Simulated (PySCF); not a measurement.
# AlO (doublet): what the fields show

```yaml
atoms:
  - { symbol: Al, position_ang: [0.0000, 0.0000, -0.6107] }
  - { symbol: O, position_ang: [0.0000, 0.0000, 1.0303] }
```

The calculation used PBE0/pcseg-1, non-relativistic, at a bond length of 1.641 Å in PySCF.

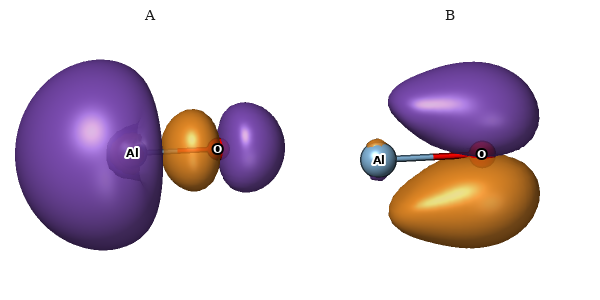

Figure 1. Two frontier α-spin orbitals, each drawn at the value that holds 80 % of its norm (orange and purple are the two phases), in no order; of a degenerate pair one member is drawn.

### Label each orbital by symmetry, say whether it is occupied, and order them by energy.

Orbital B: π, occupied in this spin, −8.13 eV; mainly on O (85 %).
Orbital A: σ, occupied in this spin, −7.81 eV; mainly on Al (80 %).

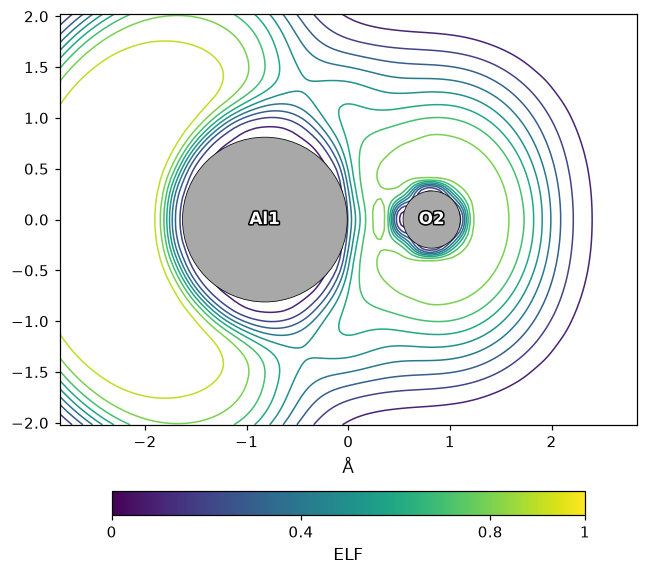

Figure 2. ELF on a plane that holds the molecular axis. Grey discs cover the atomic cores.

### Read the bonding off the picture.

The plane passes through Al and O nuclei. Al–O (1.64 Å): the ELF peaks at about 0.80 in the valence shell of O, 0.6 Å from its nucleus, and is about 0.30 at the midpoint. The ELF also peaks beside O2 and Al1, away from the bonds: non-bonding electrons, paired or unpaired.

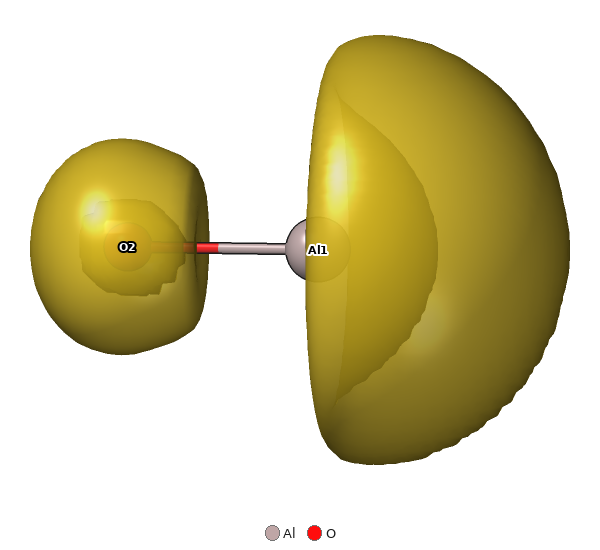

Figure 3. Isosurface of the electron localisation function at 0.75 (yellow), seen from one side. Core shells and regions of very low density are left out.

### Where are the electrons localised?

The surface consists of one lobe on Al, pointing away from the bonds (non-bonding electrons) and one region wrapped around O (its valence shell).
